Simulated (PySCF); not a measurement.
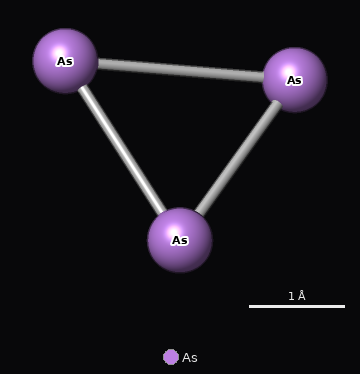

*The structure as given in the input (ball-and-stick view, seen at a tilt).*

Bond lengths as drawn: As–As 2.30 to 2.47 Å.

Frequency calculation, with input and output: As$_{3}$

As$_{3}$, multiplicity 2, computed with UKS-based PBE0, As def2-TZVP; non-relativistic Hamiltonian; density fitting (PySCF 2.14.0).

**The input**
```python
from pyscf import gto, scf, dft
mol = gto.M(atom='''
As     0.000000    -1.295174     0.000000
As     1.234022     0.647587     0.000000
As    -1.234022     0.647587     0.000000''',
    basis={'As': 'def2-TZVP'},
    charge=0, spin=1)
mf = dft.UKS(mol, xc='PBE0')
mf.grids.atom_grid = (75, 302)
aux = {'As': 'def2-universal-JKFIT'}
mf = mf.density_fit(auxbasis=aux)
mf.conv_tol = 1e-09
mf.diis_space = 10
mf.max_cycle = 60
mf.verbose = 4
mf.kernel()
```

The script is an equivalent of the set-up of the self-consistent field. The run itself was carried out by a driver, which started from the orbitals of the step before it where there was one and computed the further properties.

Command:
```bash
OMP_NUM_THREADS=4 python axn.py task.json out
```

**What the program printed**
```
init E= -6706.84298876018
  alpha nocc = 50  HOMO = -0.202944614187508  LUMO = -0.0950377316904936
  beta  nocc = 49  HOMO = -0.260055635883656  LUMO = -0.110332242579866
  HOMO = -0.202944614188  LUMO = -0.11033224258  gap/eV = 2.52011
cycle= 1 E= -6706.84298876016  delta_E= 1.82e-11  |g|= 3.27e-06  |ddm|= 6.47e-06
  alpha nocc = 50  HOMO = -0.20294539397359  LUMO = -0.095038182036367
  beta  nocc = 49  HOMO = -0.260055994005488  LUMO = -0.110332131423538
  HOMO = -0.202945393974  LUMO = -0.110332131424  gap/eV = 2.52014
Extra cycle  E= -6706.84298876014  delta_E= 2.27e-11  |g|= 7.12e-06  |ddm|= 1.08e-05
converged SCF energy = -6706.84298876014  <S^2> = 0.83751431  2S+1 = 2.0856791
```

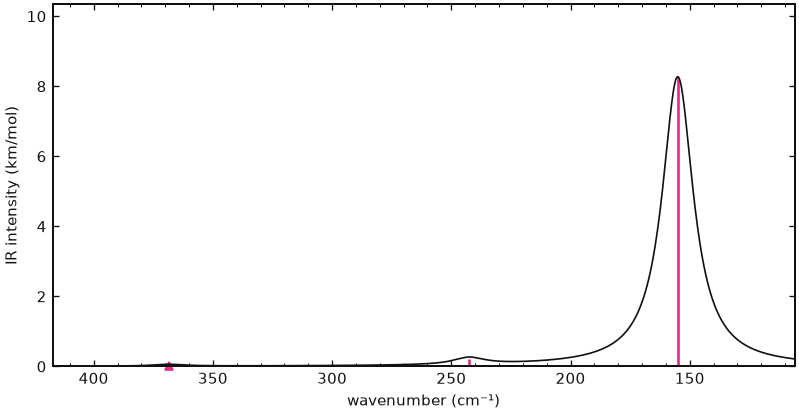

*Harmonic infrared spectrum, unscaled: sticks (degenerate modes added up, dark ones marked on the axis) with a Lorentzian envelope of 16 cm⁻¹ full width, scaled to the tallest stick.*

3 modes from 155 to 368 cm⁻¹, none imaginary. The strongest line is at 155 cm⁻¹ (8.3 km/mol). All modes, in cm⁻¹ (km/mol): 155 (8.3), 242 (0.2), 368 (0.1).

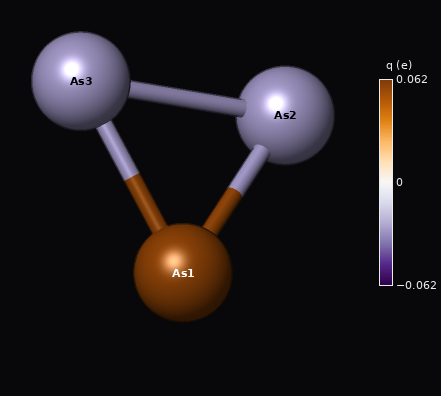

*Mulliken charges, as the colour of each atom (ball-and-stick view, seen at a tilt; atoms are numbered from 1 in the order of the input; Mulliken charges depend strongly on the basis).*

By element: As −0.03 to +0.06 e.

**Key numbers**

```json
{"quantity": "outcome", "value": "converged"}
{"quantity": "total energy", "value": "−6706.842989 hartree"}
{"quantity": "⟨S²⟩", "value": "0.838"}
{"quantity": "zero-point energy", "value": "0.001744 hartree"}
{"quantity": "dipole moment", "value": "0.50 D"}
{"quantity": "wavenumbers, lowest and highest", "value": "155 and 368 cm⁻¹"}
{"quantity": "hardware", "value": "4 threads of Arm Neoverse V1, 24 GiB of memory available, shared host"}
{"quantity": "wall time", "value": "89 s (CPU time 4.5 min)"}
{"quantity": "peak memory", "value": "1.3 GiB"}
```

**Notes**

⟨S²⟩ is 0.84 against 0.75 for a pure state: the solution is spin-contaminated.
